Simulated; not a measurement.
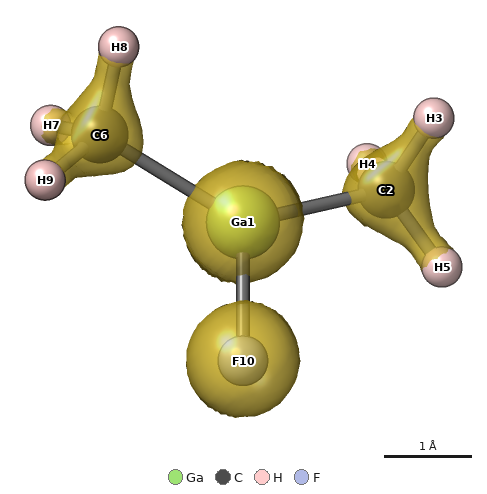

C₂H₆FGa (GaMe2F). Isosurface of the total electron density at 1.5 e/Å³ (yellow), seen at a tilt.

Geometry: B3LYP-D4/def2-SVP.

The calculation used RKS PBE0-D4/def2-TZVP.

The calculation's input:

```
crystal:
  periodic: [false, false, false]
  atoms:
    - {symbol: Ga, position_ang: [-0.271553, -0.460380, -0.002741]}
    - {symbol: C, position_ang: [1.680036, -0.712428, -0.000699]}
    - {symbol: H, position_ang: [2.109845, -0.350808, 0.947741]}
    - {symbol: H, position_ang: [2.153266, -0.145000, -0.817816]}
    - {symbol: H, position_ang: [1.921775, -1.778976, -0.114530]}
    - {symbol: C, position_ang: [-1.435917, 1.125943, 0.004728]}
    - {symbol: H, position_ang: [-1.344584, 1.667248, -0.951254]}
    - {symbol: H, position_ang: [-1.154081, 1.822911, 0.809814]}
    - {symbol: H, position_ang: [-2.484198, 0.822546, 0.139020]}
    - {symbol: F, position_ang: [-1.174591, -1.991046, -0.014271]}
basis:
  gaussian: {orbitals: def2-TZVP, initial_orbitals: start.molden}
hamiltonian: {xc: pbe0, dispersion: d4}
scf: {omitted_lower_state_checks: [starts]}
output: {forces: true, orbitals: {seedname: orbitals}}
```

Command:

```sh
dft run in.yaml --threads 4 --pin off --events-out ev --progress --plain --max-ram 3916MiB
```

Question: Which contacts does the surface bridge?

Answer: At this value the surface falls into four separate pieces. It bridges the sampled C–H (1.10 Å) contacts, where the density stays above the isovalue. It is pinched off along the sampled Ga–F (1.78 Å) and C–Ga (1.97 Å) contacts. On the grid the lowest density along these lines, outside the cores, is 0.83 e/Å³ (Ga–F, 1.78 Å), 0.78 e/Å³ (C–Ga, 1.97 Å) and 1.8 e/Å³ (C–H, 1.10 Å).

Timing: the PBE0-D4/def2-TZVP single point behind this (10 atoms in its input) took 3.1 s on 4 threads of Arm Neoverse V1. The host was shared, and the program was a development build.
